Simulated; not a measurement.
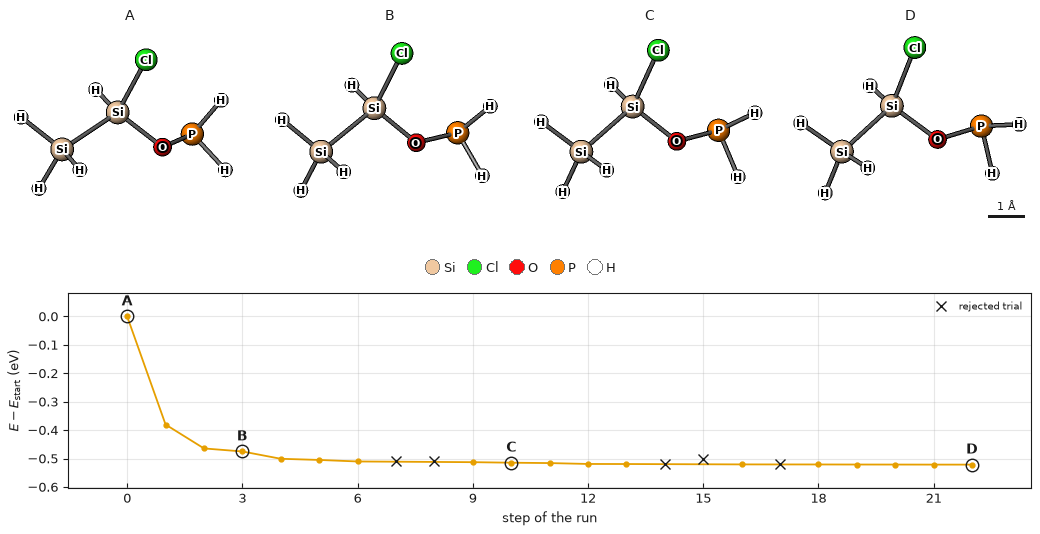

Frames of a relaxation of Si₂PH₆OCl, marked on the history of the run. A ball-and-stick model, seen at a tilt.

The run was meant to prepare an end point of a later path (inversion) calculation, from a guessed geometry; whether the relaxed structure still is that end point isn't judged here.

These are results of RKS B3LYP-D4/6-31G* in the program, not measurements. Settings: no spin polarisation; force threshold 0.015 eV/Å; at most 40 steps.

What happens along the run?

Answer. After 17 accepted moves (22 points after the start) the energy has fallen by 0.521 eV. Largest force component: 3 eV/Å at the start, 0.011 eV/Å at the end. The line search rejected the trial steps at points 7, 8, 14, 15, 17 of the run, counted from 0. The forces were under the threshold at step 18 (counted from 0), but the run went on from there. The largest move after the best rigid fit is that of an H atom, 0.95 Å. By element the largest moves are H 0.95 Å, Cl 0.48 Å, P 0.37 Å, O 0.27 Å, Si 0.26 Å. Among the contacts that change: O–P 1.575 → 1.688 Å, Si–Si 2.268 → 2.336 Å, Cl–Si 2.026 → 2.092 Å, H–Si 1.432 → 1.486 Å. Bond angles that change, for instance: Si–O–P 117.7° → 126.7°, Si–Si–O 112.9° → 106.8°, H–Si–H 103.2° → 109.1°. Among other motions, groups turn about O–P by about 30°. The run took 74 s on 2 threads of Intel(R) Xeon(R) Platinum 8488C (Sapphire Rapids), on a shared host, peak memory 0.28 GiB. From step 0 to 3: an H atom moves most (0.31 Å), energy −0.475 eV. From step 3 to 10: an H atom moves most (0.28 Å), energy −0.040 eV. From step 10 to 22: an H atom moves most (0.39 Å), energy −0.007 eV.

| step | E − E(0), eV | largest force component, eV/Å | note |
| --- | --- | --- | --- |
| 0 | 0.0000 | 2.9996 |  |
| 1 | -0.3803 | 1.5335 |  |
| 2 | -0.4644 | 0.6730 |  |
| 3 | -0.4750 | 1.0872 |  |
| 4 | -0.5008 | 0.2261 |  |
| 5 | -0.5049 | 0.1342 |  |
| 6 | -0.5103 | 0.1020 |  |
| 7 | -0.5072 | 0.5631 | rejected |
| 8 | -0.5088 | 0.1711 | rejected |
| 9 | -0.5127 | 0.0171 |  |
| 10 | -0.5146 | 0.1598 |  |
| 11 | -0.5159 | 0.2111 |  |
| 12 | -0.5190 | 0.0491 |  |
| 13 | -0.5192 | 0.1486 |  |
| 14 | -0.5177 | 0.3098 | rejected |
| 15 | -0.5024 | 0.3761 | rejected |
| 16 | -0.5205 | 0.0293 |  |
| 17 | -0.5205 | 0.0442 | rejected |
| 18 | -0.5208 | 0.0051 |  |
| 19 | -0.5210 | 0.0383 |  |
| 20 | -0.5211 | 0.0332 |  |
| 21 | -0.5213 | 0.0185 |  |
| 22 | -0.5213 | 0.0107 |  |
